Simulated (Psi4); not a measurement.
# CH$_{5}$FOSi: single-point calculation

CH$_{5}$FOSi, computed with CAM-B3LYP/def2-SVP, RKS (Psi4 1.11).

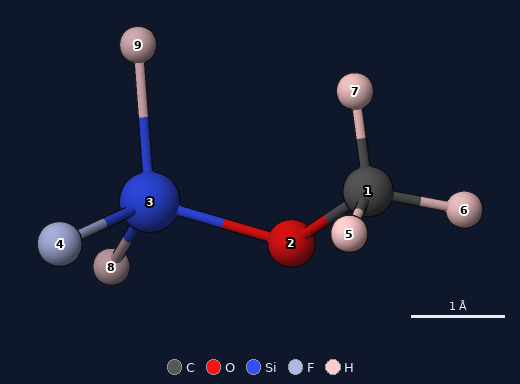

The structure (ball-and-stick view, seen at a tilt; atoms are numbered from 1 in the order of the input).

**Input (calc.py)**
```python
import psi4

psi4.set_memory(1600000000)
psi4.set_num_threads(1)
psi4.core.set_output_file('output.dat', False)

mol = psi4.geometry("""
0 1
C
O 1 1.411971
Si 2 1.622544 1 125.16231
F 3 1.59753 2 111.11274 1 -70.13521
H 1 1.093506 2 110.64255 3 82.54198
H 1 1.090769 5 108.82825 2 -118.84614
H 1 1.096019 6 108.59726 5 118.27041
H 3 1.47444 4 108.18408 2 116.98007
H 3 1.705799 8 114.16084 2 122.64748
symmetry c1
""")

e, wfn = psi4.energy("cam-b3lyp/def2-SVP", molecule=mol, return_wfn=True)
print('E =', round(e, 9))
for k, v in sorted(psi4.core.scalar_variables().items()):
    print(f'{k:45s} {v:18.10f}')
```

Hardware: 1 thread of Intel Xeon @ 2.50GHz (Skylake/Cascade Lake), 176 GiB of memory available, shared host.

Launched with:
```bash
python calc.py
```

**What the program printed**
```
=> Loading Basis Set <=

    Name: DEF2-SVP
    Role: ORBITAL
    Keyword: BASIS

         ---------------------------------------------------------
                                   SCF
                              RKS Reference
                        1 Threads,   1525 MiB Core
         ---------------------------------------------------------

  ==> Geometry <==

    Molecular point group: c1
    Full point group: C1

    Geometry (in Angstrom), charge = 0, multiplicity = 1:

       Center              X                  Y                   Z               Mass
    ------------   -----------------  -----------------  -----------------  -----------------
         C            0.315515010837     1.001041617649    -1.695820874392    12.000000000000
         O            0.315515010837     1.001041617649    -0.283849874392    15.994914619570
         SI           0.315515010837    -0.325426892674     0.650564553502    27.976926534650
         F           -1.086101593607    -1.087495910087     0.567958211461    18.998403162730
         H           -0.699128814233     0.868217454913    -2.081321875789     1.007825032230
         H            0.698886115736     1.963243237459    -2.037832058604     1.007825032230
         H            0.953445720448     0.206866327935    -2.100280597113     1.007825032230
         H            0.510321375141     0.130328828606     2.039200760919     1.007825032230
         H            1.487622664750    -1.441118494733     0.110984971666     1.007825032230

  Running in c1 symmetry.

  Rotational constants: A =      0.42555  B =      0.12655  C =      0.10916 [cm^-1]
  Rotational constants: A =  12757.55649  B =   3793.74110  C =   3272.65531 [MHz]
  Nuclear repulsion =  181.316153578802755

  Charge       = 0
  Multiplicity = 1
  Electrons    = 42
  Nalpha       = 21
  Nbeta        = 21

  ==> Algorithm <==

  SCF Algorithm Type is DF.
  DIIS enabled.
  MOM disabled.
  Fractional occupation disabled.
  Guess Type is SAD.
  Energy threshold   = 1.00e-06
  Density threshold  = 1.00e-06
  Integral threshold = 1.00e-12

  ==> Primary Basis <==

  Basis Set: DEF2-SVP
    Blend: DEF2-SVP
    Number of shells: 41
    Number of basis functions: 85
    Number of Cartesian functions: 89
    Spherical Harmonics?: true
    Max angular momentum: 2

  ==> DFT Potential <==

   => LibXC <=

    Version 7.1.2

   => Composite Functional: CAM-B3LYP <=

    CAM-B3LYP Hyb-GGA Exchange-Correlation Functional

    Deriv               =              1
    GGA                 =           TRUE
    Meta                =          FALSE

    Exchange Hybrid     =           TRUE
    MP2 Hybrid          =          FALSE

   => Exchange Functionals <=

    0.3500         Becke 88 [omega = 0.3300]
    0.4600   Short-range recipe for B88 functional - erf [omega = 0.3300]

   => Exact (HF) Exchange <=

    0.4600            HF,LR [omega = 0.3300]
    0.1900               HF

   => Correlation Functionals <=

    0.1900   Vosko, Wilk & Nusair (VWN5)
    0.8100   Lee, Yang & Parr

   => LibXC Density Thresholds  <==

    XC_HYB_GGA_XC_CAM_B3LYP:  1.00E-14

   => Molecular Quadrature <=

    Radial Scheme          =       TREUTLER
    Pruning Scheme         =           NONE
    Nuclear Scheme         =       TREUTLER

    Blocking Scheme        =         OCTREE
    BS radius alpha        =              1
    Pruning alpha          =              1
    Radial Points          =             75
    Spherical Points       =            302
    Total Points           =         194575
    Total Blocks           =           1518
    Max Points             =            256
    Max Functions          =             83
    Weights Tolerance      =       1.00E-15

   => Loading Basis Set <=

    Name: (DEF2-SVP AUX)
    Role: JKFIT
    Keyword: DF_BASIS_SCF

  ==> Integral Setup <==

  DFHelper Memory: AOs need 0.074 GiB; user supplied 0.748 GiB.
  SCF_SUBTYPE=INCORE selected. In-core MEM_DF algorithm will be used.
  Using in-core AOs.

  ==> MemDFJK: Density-Fitted J/K Matrices <==

    J tasked:                   Yes
    K tasked:                   Yes
    wK tasked:                  Yes
    Omega:                3.300E-01
    Memory [MiB]:               765
    Algorithm:                 Core
    Schwarz Cutoff:           1E-12
    Mask sparsity (%):       1.5779
    Fitting Condition:        1E-10

   => Auxiliary Basis Set <=

  Basis Set: (DEF2-SVP AUX)
    Blend: DEF2-UNIVERSAL-JKFIT
    Number of shells: 143
    Number of basis functions: 447
    Number of Cartesian functions: 530
    Spherical Harmonics?: true
    Max angular momentum: 4

  Cached 100.0% of DFT collocation blocks in 0.370 [GiB].

  Minimum eigenvalue in the overlap matrix is 1.1070794755E-02.
  Reciprocal condition number of the overlap matrix is 2.1547486995E-03.
    Using symmetric orthogonalization.

  ==> Pre-Iterations <==

  SCF Guess: Superposition of Atomic Densities via on-the-fly atomic UHF (no occupation information).

   -------------------------
    Irrep   Nso     Nmo
   -------------------------
     A         85      85
   -------------------------
    Total      85      85
   -------------------------

  ==> Iterations <==

                           Total Energy        Delta E     RMS |[F,P]|

   @DF-RKS iter SAD:  -504.70292633028726   -5.04703e+02   0.00000e+00
   @DF-RKS iter   1:  -505.26394433942778   -5.61018e-01   7.26101e-03 DIIS/ADIIS
   @DF-RKS iter   2:  -505.21401551971712    4.99288e-02   8.79533e-03 DIIS/ADIIS
   @DF-RKS iter   3:  -505.41718709051901   -2.03172e-01   7.89416e-04 DIIS/ADIIS
   @DF-RKS iter   4:  -505.41879196284975   -1.60487e-03   2.88471e-04 DIIS/ADIIS
   @DF-RKS iter   5:  -505.41901809177443   -2.26129e-04   8.73145e-05 DIIS
   @DF-RKS iter   6:  -505.41903549409352   -1.74023e-05   3.12947e-05 DIIS
   @DF-RKS iter   7:  -505.41903824916267   -2.75507e-06   2.82094e-06 DIIS
   @DF-RKS iter   8:  -505.41903828685798   -3.76953e-08   6.15826e-07 DIIS
  Energy and wave function converged.

  ==> Post-Iterations <==

   Electrons on quadrature grid:
      Ntotal   =   42.0000015527 ; deviation = 1.553e-06

    Orbital Energies [Eh]
    ---------------------

    Doubly Occupied:

       1A    -66.258240     2A    -24.748525     3A    -19.219447
       4A    -10.322115     5A     -5.418071     6A     -3.782718
       7A     -3.780716     8A     -3.778842     9A     -1.242770
      10A     -1.100188    11A     -0.776581    12A     -0.630573
      13A     -0.563191    14A     -0.544680    15A     -0.541665
      16A     -0.507573    17A     -0.506216    18A     -0.464086
      19A     -0.410293    20A     -0.382608    21A     -0.366915

    Virtual:

      22A      0.089654    23A      0.095465    24A      0.105188
      25A      0.131373    26A      0.159899    27A      0.171824
      28A      0.186996    29A      0.232874    30A      0.263641
      31A      0.391249    32A      0.440632    33A      0.478485
      34A      0.495873    35A      0.521517    36A      0.533112
      37A      0.549388    38A      0.578796    39A      0.603368
      40A      0.668929    41A      0.696634    42A      0.698931
      43A      0.707318    44A      0.791520    45A      0.834912
      46A      0.935898    47A      0.953601    48A      1.065447
      49A      1.095174    50A      1.205838    51A      1.314283
      52A      1.325284    53A      1.334336    54A      1.374508
      55A      1.484571    56A      1.494940    57A      1.582875
      58A      1.604865    59A      1.632757    60A      1.661334
      61A      1.724379    62A      1.787937    63A      1.808352
      64A      1.830840    65A      1.877574    66A      1.937115
      67A      1.981507    68A      1.991134    69A      2.211811
      70A      2.258627    71A      2.386412    72A      2.422962
      73A      2.719652    74A      2.739304    75A      2.804133
      76A      2.894390    77A      3.024426    78A      3.083572
      79A      3.141428    80A      3.156612    81A      3.237285
      82A      3.262547    83A      3.292615    84A      3.395964
      85A      3.628390

    Final Occupation by Irrep:
              A
    DOCC [    21 ]
    NA   [    21 ]
    NB   [    21 ]

  @DF-RKS Final Energy:  -505.41903828685798

   => Energetics <=

    Nuclear Repulsion Energy =            181.3161535788027550
    One-Electron Energy =               -1058.5603750790344293
    Two-Electron Energy =                 407.0447267040893848
    DFT Exchange-Correlation Energy =     -35.2195434907156724
    Empirical Dispersion Energy =           0.0000000000000000
    VV10 Nonlocal Energy =                  0.0000000000000000
    Total Energy =                       -505.4190382868579832

Computation Completed

Properties will be evaluated at   0.000000,   0.000000,   0.000000 [a0]

Properties computed using the SCF density matrix

 Multipole Moments:

 ------------------------------------------------------------------------------------
     Multipole            Electronic (a.u.)      Nuclear  (a.u.)        Total (a.u.)
 ------------------------------------------------------------------------------------

 L = 1.  Multiply by 2.5417464519 to convert [e a0] to [Debye]
 Dipole X            :         -3.4882960            3.7995835            0.3112875
 Dipole Y            :         -2.4426262            2.6431227            0.2004965
 Dipole Z            :          3.8753743           -4.3377631           -0.4623888
 Magnitude           :                                                    0.5923700

 ------------------------------------------------------------------------------------

	total time  =         11 seconds =       0.18 minutes
```

**Standard output**
```
E = -505.419038287
CURRENT ENERGY                                   -505.4190382869
CURRENT REFERENCE ENERGY                         -505.4190382869
DD SOLVATION ENERGY                                 0.0000000000
DFT FUNCTIONAL TOTAL ENERGY                      -505.4190382869
DFT TOTAL ENERGY                                 -505.4190382869
DFT VV10 ENERGY                                     0.0000000000
DFT XC ENERGY                                     -35.2195434907
GRID ELECTRONS ALPHA                               21.0000007763
GRID ELECTRONS BETA                                21.0000007763
GRID ELECTRONS TOTAL                               42.0000015527
NUCLEAR REPULSION ENERGY                          181.3161535788
ONE-ELECTRON ENERGY                             -1058.5603750790
PCM POLARIZATION ENERGY                             0.0000000000
PE ENERGY                                           0.0000000000
SCF ITERATION ENERGY                             -505.4190382869
SCF ITERATIONS                                      8.0000000000
SCF TOTAL ENERGY                                 -505.4190382869
TWO-ELECTRON ENERGY                               407.0447267041
XC GRID RADIAL POINTS                              75.0000000000
XC GRID SPHERICAL POINTS                          302.0000000000
XC GRID TOTAL POINTS                           194575.0000000000
```

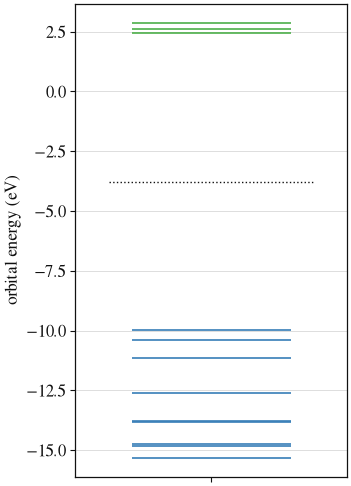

Orbital energies near the frontier; the dotted line parts filled from empty levels, and levels within 0.02 eV of each other stand side by side. Highest filled −9.98 eV, lowest empty 2.44 eV, 12.42 eV apart.

**Results in brief**

```tsv
quantity	value
outcome	converged
total energy	−505.419038 hartree
basis functions	85
HOMO	−9.98 eV
LUMO	2.44 eV
dipole moment	1.51 D
wall time	13 s
peak memory	0.67 GiB
```
